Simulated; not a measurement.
```xyz
7
charge 0, multiplicity 1
Li   -1.5097   -0.8405    1.1656
N    -0.5130   -1.0683   -0.2392
Ge    0.4024    0.4809   -0.1022
H    -0.2401   -1.6317   -1.0305
H     0.2083    1.5626   -1.2010
H    -0.2731    1.0731    1.2053
H     1.9253    0.4240    0.2020
```

Work out the structure from the coordinates.

Formula GeH4LiN. As SMILES it reads `[Li][NH][GeH3]`. This geometry has Cs symmetry. Coordination: 1 N trigonal planar; 1 Ge tetrahedral.

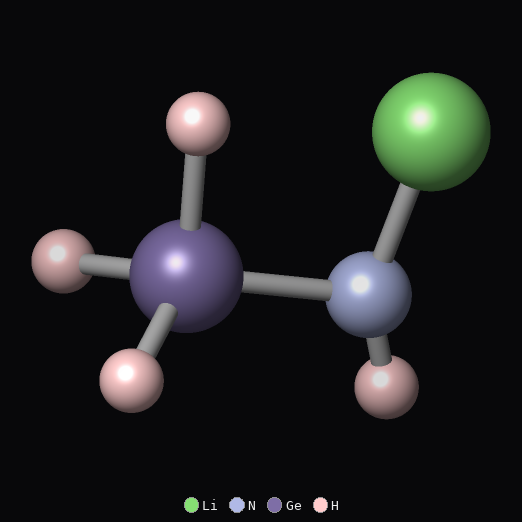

Source: calculation with the program.

The B3LYP-D4/def2-TZVPP run behind this (7 atoms in its input) took 2.4 s (wall time) on 2 threads of Arm Neoverse V1. The host was shared, and the program was a development build.
